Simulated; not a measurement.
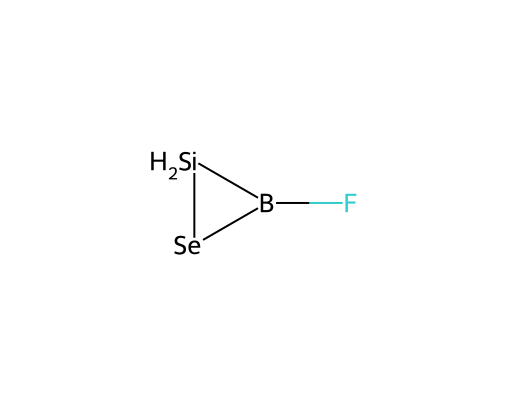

Simulated data, not a measurement (program: the program).

Skeletal drawing of a molecule.

### Write the SMILES.

FB1[SiH2][Se]1

### What is the molecular formula?

BFH2SeSi.

### An optimisation with PBE-D4/def2-SVP gave a structure of which point group?

Cs.

Run time: the run behind this (6 atoms in its input) took 11 s on 2 threads of Arm Neoverse V1. The host was shared with other jobs. The program was a development build.
